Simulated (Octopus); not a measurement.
**CHBrClF (bromochlorofluoromethane): SVWN5 (scalar, in the pseudopotentials, pseudodojo_pbe potentials, pseudopotentials pseudodojo_pbe, grid spacing 0.15 angstrom)**

What is the vertical singlet–triplet gap of CHBrClF (bromochlorofluoromethane) at SVWN5 (scalar, in the pseudopotentials, pseudodojo_pbe potentials, pseudopotentials pseudodojo_pbe, grid spacing 0.15 angstrom)? 

The results are computed with Octopus 16.4.

5 further runs of the same task are left out: 3 that didn't finish, 2 set aside as unsound or not needed.

## Step 1: The system as given

CHBrClF: 5 atoms, total charge 0, spin state singlet. As SMILES, `FC(Cl)Br`. The coordinates come from a PBE0-D4/def2-TZVP relaxation.

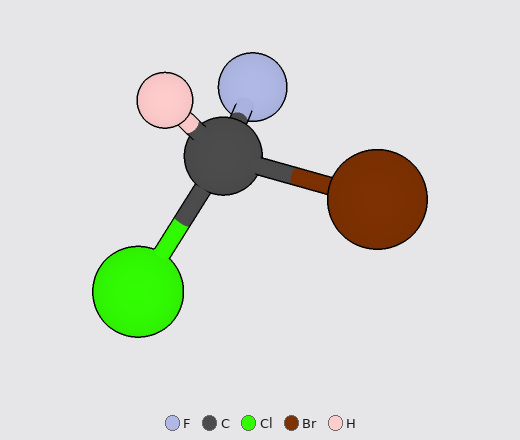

The structure, seen from a chosen angle (fluorine light blue, carbon dark grey, chlorine green, bromine brown, hydrogen pink).

## Step 2: Energy and forces at SVWN5 (scalar, in the pseudopotentials, pseudodojo_pbe potentials, pseudopotentials pseudodojo_pbe, grid spacing 0.15 angstrom)

File geometry.xyz:

```xyz
5

F     -0.478880     0.181640     1.300960
C      0.039620     0.118540     0.067960
Cl     1.386120    -1.003560     0.047060
Br    -1.343680    -0.396260    -1.181740
H      0.396820     1.099640    -0.234240
```

The run is started by

```sh
OMP_NUM_THREADS=1 octopus > gs.log
```

Standard output:

```text
Version                : 16.4
************************** Calculation Mode **************************
Input: [CalculationMode = gs]
Input: [SpinComponents = unpolarized]
******************************* Space ********************************
Octopus will run in 3 dimension(s).
Octopus will treat the system as periodic in 0 dimension(s).
Input: [AllElectronType = no]
Input: [PseudopotentialSet = pseudodojo_pbe]
Reading Coordinates from geometry.xyz
****************************** Species *******************************
  Species 'F'
    type             : pseudopotential
    file format      : UPF2
    valence charge   : 7.0
    atomic number    :   9
    form on file     : kleinman-bylander
    lmax             : 2
    llocal           : -1
    projectors per l : 2
    total projectors : 6
    application form : kleinman-bylander
    orbitals         :  4
    bound orbitals   :  4
  Species 'C'
    type             : pseudopotential
    file format      : UPF2
    valence charge   : 4.0
    atomic number    :   6
    form on file     : kleinman-bylander
    lmax             : 1
    llocal           : -1
    projectors per l : 2
    total projectors : 4
    application form : kleinman-bylander
    orbitals         :  4
    bound orbitals   :  4
  Species 'Cl'
    type             : pseudopotential
    file format      : UPF2
[... 59 lines left out ...]
** Warning:
[... 91 lines left out ...]
Converged eigenvectors: 0
#  State  Eigenvalue [eV]  Occupation    Error
[... 9 lines left out ...]
Converged eigenvectors: 0
#  State  Eigenvalue [eV]  Occupation    Error
[... 30 lines left out ...]
 ediff =        6.79E-03 abs_dens =  2.81E-03 rel_dens =  1.08E-04
*********************** SCF CYCLE ITER #   11 ************************
 etot  = -1.71809458E+03 abs_ev   =  1.55E-02 rel_ev   =  4.19E-05
 ediff =        7.31E-04 abs_dens =  3.95E-04 rel_dens =  1.52E-05
*********************** SCF CYCLE ITER #   12 ************************
 etot  = -1.71809198E+03 abs_ev   =  7.35E-04 rel_ev   =  1.99E-06
 ediff =        9.54E-05 abs_dens =  2.00E-04 rel_dens =  7.69E-06
*********************** SCF CYCLE ITER #   13 ************************
 etot  = -1.71808978E+03 abs_ev   =  5.71E-04 rel_ev   =  1.55E-06
 ediff =        8.09E-05 abs_dens =  9.56E-05 rel_dens =  3.68E-06
*********************** SCF CYCLE ITER #   14 ************************
 etot  = -1.71808929E+03 abs_ev   =  6.26E-05 rel_ev   =  1.69E-07
 ediff =        1.81E-05 abs_dens =  3.03E-05 rel_dens =  1.16E-06
*********************** SCF CYCLE ITER #   15 ************************
 etot  = -1.71808941E+03 abs_ev   =  3.89E-05 rel_ev   =  1.05E-07
 ediff =        4.53E-06 abs_dens =  1.14E-05 rel_dens =  4.40E-07
Converged eigenvectors: 0
#  State  Eigenvalue [eV]  Occupation    Error
      1      -32.083226    2.000000   ( 3.1E-06)
      2      -22.728846    2.000000   ( 2.1E-06)
      3      -20.845317    2.000000   ( 1.5E-06)
[... 9 lines of this table left out ...]
     13       -7.407806    2.000000   ( 7.3E-07)
                                                                     ^
*********************** SCF CYCLE ITER #   16 ************************
 etot  = -1.71808954E+03 abs_ev   =  5.49E-05 rel_ev   =  1.48E-07
 ediff =        4.61E-06 abs_dens =  8.76E-06 rel_dens =  3.37E-07
Converged eigenvectors: 0
#  State  Eigenvalue [eV]  Occupation    Error
      1      -32.083234    2.000000   ( 2.7E-06)
      2      -22.728853    2.000000   ( 1.7E-06)
      3      -20.845320    2.000000   ( 1.3E-06)
[... 9 lines of this table left out ...]
     13       -7.407803    2.000000   ( 6.8E-07)
                                                                     ^
Info: SCF converged in   16 iterations
** Warning:
**   Some of the states are not fully converged!
Info: Number of matrix-vector products:       3373
Octopus emitted 2 warnings.
```

Wall time 62 s (1 thread of Arm Neoverse V1, shared host); peak memory 0.25 GiB.

## Step 3: The triplet, same level

geometry.xyz is that of step 2.

The run is started by

```sh
OMP_NUM_THREADS=1 octopus > gs.log
```

Standard output:

```text
Version                : 16.4
************************** Calculation Mode **************************
Input: [CalculationMode = gs]
Input: [SpinComponents = polarized]
******************************* Space ********************************
Octopus will run in 3 dimension(s).
Octopus will treat the system as periodic in 0 dimension(s).
Input: [AllElectronType = no]
Input: [PseudopotentialSet = pseudodojo_pbe]
Reading Coordinates from geometry.xyz
****************************** Species *******************************
  Species 'F'
    type             : pseudopotential
    file format      : UPF2
    valence charge   : 7.0
    atomic number    :   9
    form on file     : kleinman-bylander
    lmax             : 2
    llocal           : -1
    projectors per l : 2
    total projectors : 6
    application form : kleinman-bylander
    orbitals         :  4
    bound orbitals   :  4
  Species 'C'
    type             : pseudopotential
    file format      : UPF2
    valence charge   : 4.0
    atomic number    :   6
    form on file     : kleinman-bylander
    lmax             : 1
    llocal           : -1
    projectors per l : 2
    total projectors : 4
    application form : kleinman-bylander
    orbitals         :  4
    bound orbitals   :  4
  Species 'Cl'
    type             : pseudopotential
    file format      : UPF2
[... 58 lines left out ...]
** Warning:
[... 63 lines left out ...]
** Warning:
[... 42 lines left out ...]
Converged eigenvectors: 0
#  State  Spin  Eigenvalue [eV]  Occupation    Error
[... 5 lines left out ...]
  [output of 8 eigenvalues skipped: maximum error = 1.0E-01]
[... 18 lines left out ...]
Converged eigenvectors: 0
#  State  Spin  Eigenvalue [eV]  Occupation    Error
[... 5 lines left out ...]
  [output of 8 eigenvalues skipped: maximum error = 4.5E-02]
[... 80 lines left out ...]
Converged eigenvectors: 12
#  State  Spin  Eigenvalue [eV]  Occupation    Error
[... 5 lines left out ...]
  [output of 8 eigenvalues skipped: maximum error = 5.0E-07]
[... 6 lines left out ...]
Total Magnetic Moment:
 mz =   2.000000
Local Magnetic Moments (sphere radius [A] =   0.543):
 Ion                    mz
   1         F       0.016213
   2         C       0.142856
   3        Cl       0.058330
   4        Br       0.059271
   5         H       0.001392
*********************** SCF CYCLE ITER #   47 ************************
 etot  = -1.71288617E+03 abs_ev   =  1.44E-05 rel_ev   =  3.94E-08
 ediff =        5.36E-06 abs_dens =  2.51E-05 rel_dens =  9.64E-07
Converged eigenvectors: 2
#  State  Spin  Eigenvalue [eV]  Occupation    Error
      1    up      -31.799948    1.000000   ( 8.5E-08)
      1    dn      -31.729962    1.000000   ( 8.4E-08)
      2    up      -23.049540    1.000000   ( 1.0E-07)
[... 4 lines of this table left out ...]
      4    dn      -16.737893    1.000000   ( 8.4E-08)
  [output of 8 eigenvalues skipped: maximum error = 2.3E-07]
      8    dn       -9.827772    1.000000   ( 1.0E-07)
      9    dn       -9.667470    1.000000   ( 8.7E-08)
     10    up       -9.221992    1.000000   ( 1.7E-07)
[... 8 lines of this table left out ...]
     14    dn       -1.564503    0.000000   ( 1.3E-07)
                                                                   ^
Total Magnetic Moment:
 mz =   2.000000
Local Magnetic Moments (sphere radius [A] =   0.543):
 Ion                    mz
   1         F       0.016213
   2         C       0.142856
   3        Cl       0.058329
   4        Br       0.059272
   5         H       0.001392
Info: SCF converged in   47 iterations
** Warning:
**   Some of the states are not fully converged!
Info: Number of matrix-vector products:      25211
Octopus emitted 3 warnings.
```

It took 7.2 min on 1 thread of Arm Neoverse V1, shared host; peak memory 0.34 GiB.

## Step 4: Summary of results

At SVWN5 (scalar, in the pseudopotentials, pseudodojo_pbe potentials, pseudopotentials pseudodojo_pbe, grid spacing 0.15 angstrom):

```
                                        quantity         value
                           singlet: total energy  -63.13863 Eh
                          singlet: dipole moment        1.12 D
                            singlet: HOMO energy      -7.41 eV
                           triplet: total energy  -62.94741 Eh
                          triplet: dipole moment        0.96 D
     triplet: HOMO energy (highest over α and β)      -2.50 eV
               triplet: largest force on an atom    4.872 eV/Å
vertical energy of the triplet above the singlet      5.203 eV
```

In words: At this shape the triplet lies 5.20 eV (502 kJ/mol) above the singlet.
